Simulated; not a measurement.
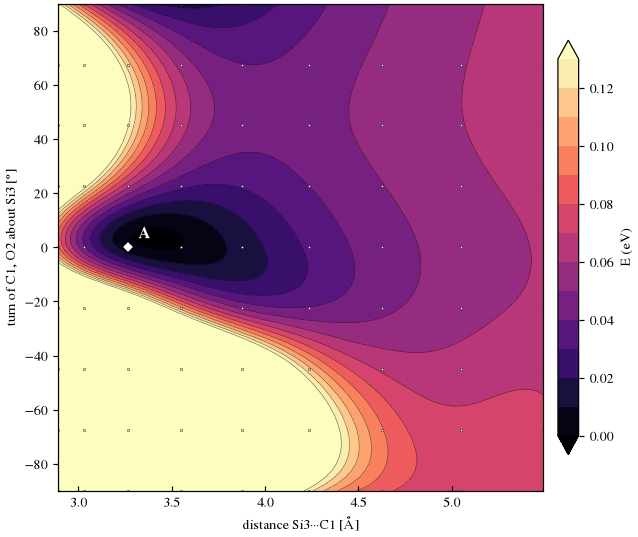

The pair CO···FH₃Si. The turn is about an axis along (−0.83, 0.55, 0.01) in the frame of the relaxed pair, normal to the line between the partners. The first coordinate is: distance Si3···C1; the second: turn of C1, O2 about Si3. The scan uses a 9 × 9 grid. Points are written as (first, second). Energies: eV, counted from the lowest grid point. The calculation used an electronic-structure code, RKS wB97M-V/def2-SVPD.

In the figure: filled contours, dots at the grid points, one colour for all values above the top of the scale, the point A. Between grid points the surface is interpolated.

Q: Is A at rest? If not, where is it pushed?

A: A, at (3.264 Å, 0.0°), is not a stationary point. The computed force is 0.074 eV for each Å towards larger values of distance Si3···C1 and 0.00041 eV for each degree towards larger values of turn of C1, O2 about Si3.

Cost: the run behind this (7 atoms in its input) needed 9.9 min (wall time) on one thread of Intel Xeon 6975P-C (Granite Rapids). The host was shared, and the program was a development build.
